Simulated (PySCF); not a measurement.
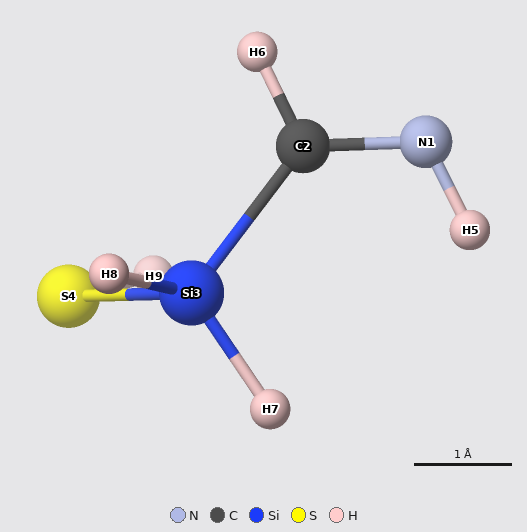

Fig. 1: The starting structure (ball-and-stick view, seen at a tilt; atoms are numbered from 1 in the order of the input). Bond lengths as drawn: C–H 1.10 Å, C–N 1.27 Å, C–Si 1.92 Å, H–N 1.03 Å, H–S 1.30 Å, H–Si 1.44 to 1.45 Å and S–Si 2.11 Å.

**CH5NSSi: geometry relaxation**

CH5NSSi, computed with PBE0-D3(BJ)/def2-SVP geometry optimisation, gas phase (PySCF 2.14.0).

It belongs to a series of runs on one base structure; here: H on Si replaced by SH.

### Input file
```
{"job": {"xc": "PBE0", "basis": "def2-SVP", "d3": "d3bj", "grid": 1, "shake": 0.01, "kind": "geom"}, "charge": 0, "multiplicity": 1}
N      2.053580     0.305820    -0.211300
C      0.977830     0.219100     0.464960
Si    -0.652780    -0.692390     0.019150
S     -2.213410     0.725700     0.176460
H      2.014370    -0.143300    -1.132570
H      1.016960     0.737370     1.428800
H     -0.553140    -1.192910    -1.342050
H     -0.925100    -1.698810     1.015250
H     -1.660490     1.722270    -0.452430
```

The first line tells a small driver script what to run in PySCF; the rest is the geometry in Å.

Hardware: 1 CPU thread, shared host.

Launch command:
```bash
OMP_NUM_THREADS=1 python <driver script> task.json out
```

### Log
```
step   0  E = -782.88261720  max force = 0.027639
step   1  E = -782.88784623  max force = 0.007361
step   2  E = -782.88821234  max force = 0.003225
step   3  E = -782.88841901  max force = 0.002628
step   4  E = -782.88848812  max force = 0.000929
step   5  E = -782.88853658  max force = 0.001137
step   6  E = -782.88856579  max force = 0.000669
step   7  E = -782.88858008  max force = 0.000437
optimisation converged
```

### Trajectory as extended XYZ (Å, eV, eV/Å), 8 frames, from step=0 to step=7
```
9
Properties=species:S:1:pos:R:3:forces:R:3 step=0 energy=-21303.32110
N     2.0536    0.3058   -0.2113    0.0589   0.3173   0.0286
C     0.9778    0.2191    0.4650    0.1951  -0.4897  -0.6060
Si   -0.6528   -0.6924    0.0192    0.9224   1.3407  -0.0057
S    -2.2134    0.7257    0.1765   -1.4213  -0.7534   0.9952
H     2.0144   -0.1433   -1.1326   -0.2537  -0.2464   0.0371
H     1.0170    0.7374    1.4288   -0.1995   0.0975   0.4559
H    -0.5531   -1.1929   -1.3420    0.1791  -0.4810  -0.6596
H    -0.9251   -1.6988    1.0152   -0.2823  -0.7585   0.5434
H    -1.6605    1.7223   -0.4524    0.8013   0.9734  -0.7888
9
Properties=species:S:1:pos:R:3:forces:R:3 step=1 energy=-21303.46339
N     2.0851    0.1569   -0.2822   -0.1280  -0.1696  -0.0142
C     1.0441    0.1855    0.4508   -0.0434   0.1652   0.0673
Si   -0.6554   -0.5567    0.0336    0.1123  -0.2664  -0.0122
S    -2.2792    0.8248    0.2715    0.3199   0.3785  -0.2460
H     1.8947   -0.3524   -1.1597    0.0099   0.1155   0.0568
H     1.1348    0.7010    1.4278    0.0518   0.0196  -0.0406
H    -0.5092   -1.1364   -1.3416   -0.0668   0.0924  -0.0133
H    -0.9872   -1.6558    0.9867   -0.0219   0.0025   0.0054
H    -1.6758    1.8330   -0.4335   -0.2338  -0.3377   0.1969
9
Properties=species:S:1:pos:R:3:forces:R:3 step=2 energy=-21303.47336
N     2.0628    0.1451   -0.2831    0.0774   0.1502  -0.0192
C     1.0443    0.1893    0.4774   -0.1658  -0.0406  -0.1006
Si   -0.6413   -0.5690    0.0412   -0.0157  -0.0714   0.0977
S    -2.2479    0.8328    0.2597    0.0196   0.1025  -0.0193
H     1.8316   -0.3206   -1.1719    0.0488  -0.0695   0.0618
H     1.1529    0.7049    1.4518    0.0715  -0.0622  -0.0130
H    -0.5043   -1.1247   -1.3432    0.0166   0.0540  -0.0017
H    -0.9915   -1.6690    0.9872   -0.0151   0.0057  -0.0117
H    -1.6546    1.8111   -0.4656   -0.0373  -0.0687   0.0061
9
Properties=species:S:1:pos:R:3:forces:R:3 step=3 energy=-21303.47898
N     2.0729    0.1651   -0.2771    0.0284   0.0253  -0.0423
C     1.0386    0.1857    0.4629    0.0277  -0.0246   0.0900
Si   -0.6502   -0.5759    0.0484    0.0133  -0.0258  -0.0265
S    -2.2376    0.8464    0.2774   -0.0957  -0.0752   0.1352
H     1.8795   -0.3189   -1.1631   -0.0160  -0.0324  -0.0478
H     1.1513    0.6917    1.4406   -0.0513   0.0152   0.0313
H    -0.5384   -1.1124   -1.3442    0.0151   0.0004  -0.0087
H    -1.0019   -1.6754    0.9941    0.0047   0.0184  -0.0081
H    -1.6622    1.7937   -0.4854    0.0737   0.0985  -0.1230
9
Properties=species:S:1:pos:R:3:forces:R:3 step=4 energy=-21303.48086
N     2.0677    0.1669   -0.2811    0.0146  -0.0024   0.0206
C     1.0402    0.1842    0.4699    0.0213  -0.0359   0.0033
Si   -0.6481   -0.5746    0.0500   -0.0003  -0.0158   0.0023
S    -2.2339    0.8510    0.2821   -0.0210  -0.0078   0.0478
H     1.8678   -0.3241   -1.1632   -0.0169   0.0177  -0.0157
H     1.1516    0.6884    1.4494   -0.0128   0.0185  -0.0063
H    -0.5322   -1.1057   -1.3447    0.0094   0.0045  -0.0033
H    -1.0008   -1.6757    0.9921   -0.0088   0.0029  -0.0011
H    -1.6604    1.7895   -0.5011    0.0146   0.0184  -0.0476
9
Properties=species:S:1:pos:R:3:forces:R:3 step=5 energy=-21303.48218
N     2.0680    0.1686   -0.2787   -0.0546   0.0159   0.0005
C     1.0439    0.1711    0.4783    0.0226   0.0254  -0.0239
Si   -0.6492   -0.5763    0.0571    0.0015   0.0108  -0.0099
S    -2.2213    0.8670    0.2909    0.0585   0.0493  -0.0523
H     1.8599   -0.3021   -1.1708    0.0123  -0.0119   0.0352
H     1.1527    0.6725    1.4599    0.0204  -0.0297   0.0035
H    -0.5346   -1.1015   -1.3401   -0.0062   0.0011   0.0006
H    -1.0117   -1.6748    0.9973   -0.0093  -0.0057   0.0076
H    -1.6556    1.7754   -0.5403   -0.0453  -0.0552   0.0387
9
Properties=species:S:1:pos:R:3:forces:R:3 step=6 energy=-21303.48297
N     2.0663    0.1716   -0.2776   -0.0137  -0.0030   0.0052
C     1.0466    0.1671    0.4844   -0.0001   0.0024  -0.0159
Si   -0.6482   -0.5751    0.0606   -0.0071   0.0271   0.0051
S    -2.2109    0.8787    0.2947    0.0322   0.0130  -0.0344
H     1.8554   -0.2993   -1.1686    0.0093   0.0063   0.0107
H     1.1598    0.6598    1.4698    0.0122  -0.0132  -0.0012
H    -0.5385   -1.0933   -1.3395   -0.0009  -0.0053   0.0039
H    -1.0178   -1.6731    0.9988   -0.0074  -0.0035   0.0056
H    -1.6607    1.7635   -0.5690   -0.0245  -0.0238   0.0210
9
Properties=species:S:1:pos:R:3:forces:R:3 step=7 energy=-21303.48336
N     2.0685    0.1707   -0.2738    0.0034  -0.0017   0.0053
C     1.0497    0.1613    0.4892   -0.0020  -0.0077  -0.0066
Si   -0.6487   -0.5719    0.0639   -0.0044   0.0225   0.0018
S    -2.2041    0.8899    0.2932    0.0035  -0.0120  -0.0077
H     1.8576   -0.2921   -1.1687   -0.0021   0.0038   0.0009
H     1.1673    0.6432    1.4793    0.0039  -0.0052   0.0014
H    -0.5429   -1.0903   -1.3363    0.0012  -0.0069   0.0031
H    -1.0265   -1.6668    1.0030   -0.0023   0.0036   0.0040
H    -1.6690    1.7558   -0.5962   -0.0013   0.0037  -0.0022
```

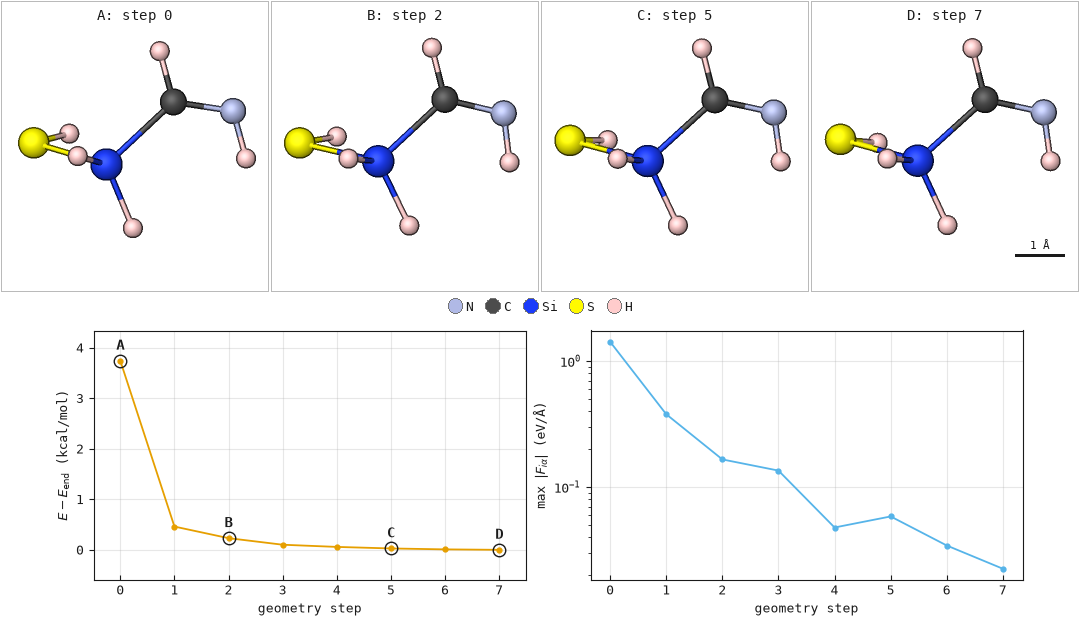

Fig. 2: Frames of the relaxation (ball-and-stick view, seen at an oblique angle) above the curves, on which the letters mark them (steps are counted from 0).

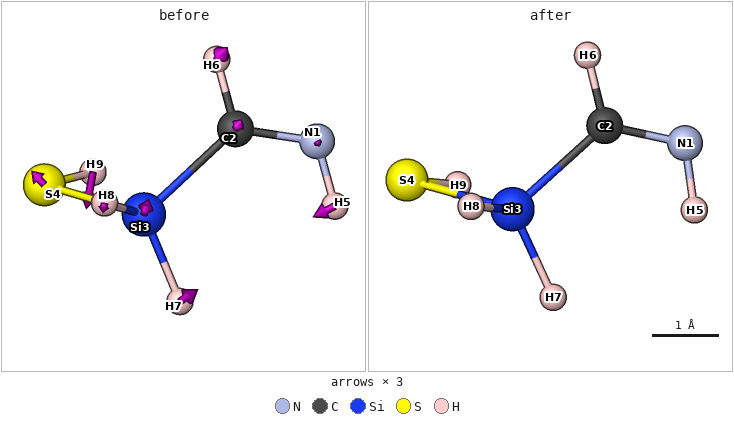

Fig. 3: Before (left) and after (right) the relaxation, at one scale (ball-and-stick view, seen at an oblique angle). The pink arrows give the displacements, magnified 3 times. The atom that moves furthest after the best rigid fit is H9 (0.20 Å). Largest moves by element: H 0.20 Å, S 0.10 Å, Si 0.10 Å, C 0.07 Å, N 0.03 Å. Among the contacts that change: S4–H9 1.302 → 1.352 Å, Si3–H8 1.442 → 1.491 Å, Si3–H7 1.454 → 1.497 Å, Si3–S4 2.115 → 2.147 Å. Among the angles that change: Si3–S4–H9 99.4° → 94.5°, C2–Si3–S4 106.9° → 111.2°, H7–Si3–H8 114.8° → 110.7°. After 7 geometry steps the energy has fallen by 3.74 kcal/mol. Largest force component: 1.4 eV/Å at the start, 0.022 eV/Å at the end. (Atoms are counted from 1 in the order of the input.)

### Key numbers

```json
{"quantity": "outcome", "value": "converged"}
{"quantity": "total energy", "value": "−782.888580 hartree"}
{"quantity": "dipole moment", "value": "1.11 D"}
{"quantity": "point group", "value": "C1"}
{"quantity": "wall time", "value": "21 s"}
{"quantity": "peak memory", "value": "0.37 GiB"}
```

Hardware used: one thread of Arm Neoverse V1. The machine was shared with other jobs.
